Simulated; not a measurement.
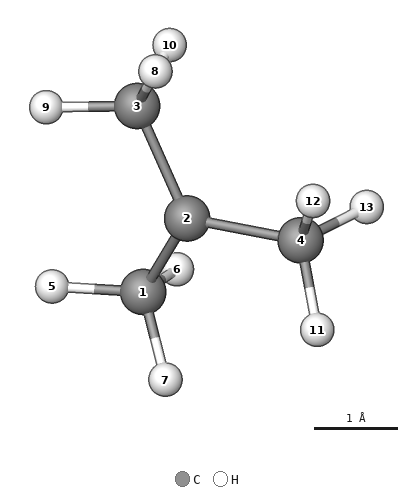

Fig. 1: The input geometry (ball-and-stick view, seen at a tilt; atoms are numbered from 1 in the order of the input).

Run report: C4H9, single-point calculation

The run: single-point calculation of C4H9, multiplicity 2. Method and program: MP2/def2-SVP, UHF.

The geometry was optimised with B3LYP/def2-SVP.

## Input file
```yaml
crystal:
  periodic: [false, false, false]
  atoms:
    - {symbol: C, position_ang: [-0.761310, 0.598497, -1.098552]}
    - {symbol: C, position_ang: [0.195031, -0.132960, -0.210036]}
    - {symbol: C, position_ang: [1.530910, 0.478588, 0.073704]}
    - {symbol: C, position_ang: [0.016899, -1.605465, -0.012371]}
    - {symbol: H, position_ang: [-0.747522, 1.685895, -0.912236]}
    - {symbol: H, position_ang: [-0.515351, 0.464106, -2.176106]}
    - {symbol: H, position_ang: [-1.797388, 0.241024, -0.971681]}
    - {symbol: H, position_ang: [2.001733, 0.042189, 0.971048]}
    - {symbol: H, position_ang: [1.462104, 1.570279, 0.217966]}
    - {symbol: H, position_ang: [2.248322, 0.319668, -0.762799]}
    - {symbol: H, position_ang: [-1.047167, -1.883800, 0.074950]}
    - {symbol: H, position_ang: [0.541859, -1.966867, 0.888270]}
    - {symbol: H, position_ang: [0.423339, -2.192934, -0.866397]}
basis:
  gaussian:
    orbitals: def2-SVP
magnetization:
  spin_polarized: true
  initial_magnetization: 1
correlation:
  method: mp2
  frozen_orbitals: {C: 1, H: 0}
```

Command:
```bash
dft run run.yaml --threads 8 --pin off --max-ram 17400MiB --events-out events.jsonl --progress --plain --runs-dir runs
```

## Log
```
Functional definition: HF
  name "HF"
  exchange = exact_x
  correlation = 0
1062 factors; integrals over basis functions are off by at most 1.2e-3 eV
mean field evaluation 1: about -4257.2504 eV, gradient 2.1e1 eV
mean field evaluation 2: about -4257.2559 eV, gradient 2.1e1 eV
mean field evaluation 4: about -4260.2842 eV, gradient 2.6e0 eV
mean field evaluation 8: about -4260.3536 eV, gradient 1.4e-1 eV
mean field -4260.35398137 eV, -156.5651210436 hartree, gradient 1.6e-6 eV, S^2 0.764504; 0 other end points of the search recorded, 0 dependent functions left out
4 core orbitals not correlated: weight in the atoms' cores, before any rotation towards them, 1.000 or more for the frozen orbitals, at most 0.000 for the correlated occupied ones
reference -4260.35398137 eV, -156.5651210436 hartree; 13, 12 occupied and 84, 85 virtual orbitals, 1062 factors
second order -15.11358753 eV of doubles, -0.00000000 eV of singles
Total energy: -4275.46756890 eV, -157.1205351411 hartree
```

## Summary

| quantity | value |
| --- | --- |
| outcome | converged |
| total energy | −157.120535 hartree |
| SCF energy | −156.565121 hartree |
| MP2 energy | −157.120535 hartree |
| correlation energy | −0.555414 hartree |
| basis functions | 101 |
| ⟨S²⟩ | 0.765 |
| SCF solution under orbital rotations | stable |
| hardware | 8 threads of Arm Neoverse V2, 24 GiB of memory available, shared host |
| peak memory | 0.2 GiB |

Run time: the run behind this (13 atoms in its input) needed 0.42 s (wall time) on 8 threads of Arm Neoverse V2. The machine was shared, so the time is rough. The program was a development build.
